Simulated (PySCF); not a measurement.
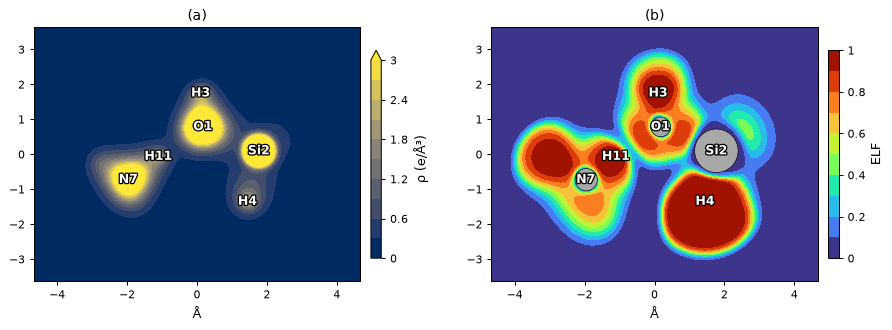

H4OSi···NH4 (SMILES O[SiH3].[NH4+]) (charge +1). (a) electron density; (b) electron localisation function on the plane of atoms Si2, O1 and H3. Grey discs cover the atomic cores in the ELF map.

Geometry: PBE0-D3(BJ)/def2-SVPD.

Computed with wB97M-D3(BJ)/def2-TZVPD, SCF density, gas phase (PySCF).

```json
{"atom": "O", "x (Å)": "0.6538", "y (Å)": "0.5801", "z (Å)": "0.5323"}
{"atom": "Si", "x (Å)": "-0.6156", "y (Å)": "-0.0388", "z (Å)": "-0.4747"}
{"atom": "H", "x (Å)": "1.5122", "y (Å)": "0.1468", "z (Å)": "0.4678"}
{"atom": "H", "x (Å)": "-1.7255", "y (Å)": "0.8922", "z (Å)": "-0.1388"}
{"atom": "H", "x (Å)": "-0.1868", "y (Å)": "0.0728", "z (Å)": "-1.8899"}
{"atom": "H", "x (Å)": "-0.9025", "y (Å)": "-1.4345", "z (Å)": "-0.0643"}
{"atom": "N", "x (Å)": "0.2556", "y (Å)": "2.6083", "z (Å)": "2.1286"}
{"atom": "H", "x (Å)": "-0.2485", "y (Å)": "2.2942", "z (Å)": "2.9615"}
{"atom": "H", "x (Å)": "1.1297", "y (Å)": "3.0528", "z (Å)": "2.4197"}
{"atom": "H", "x (Å)": "-0.3165", "y (Å)": "3.3001", "z (Å)": "1.6380"}
{"atom": "H", "x (Å)": "0.4588", "y (Å)": "1.7632", "z (Å)": "1.4743"}
```

Question: Read the bonding off the picture.

Answer: The plane passes through O, Si, H and N nuclei. O1···H11 (1.52 Å): the density falls to about 0.48 e/Å³ on the way; the ELF dips to about 0.25 between them: by its geometry a hydrogen bond between the two molecules, with no shared pair. Si–O (1.73 Å): ρ is about 0.96 e/Å³ halfway; the ELF peaks at about 0.90 between the atoms, as expected for a shared but strongly polarised pair. O–H (0.96 Å): ρ is about 3.8 e/Å³ halfway; the ELF climbs to about 1 towards the hydrogen, as it does in any bond to H; an ordinary covalent bond to hydrogen. Si–H (1.49 Å): ρ is about 0.82 e/Å³ halfway; the ELF climbs to about 1 towards the hydrogen.

Time and hardware: the PySCF run behind this (11 atoms in its input) took 39 s of wall time on one thread of Arm Neoverse V1, with a peak memory of 0.64 GiB. The host was shared with other jobs, which can slow a run.
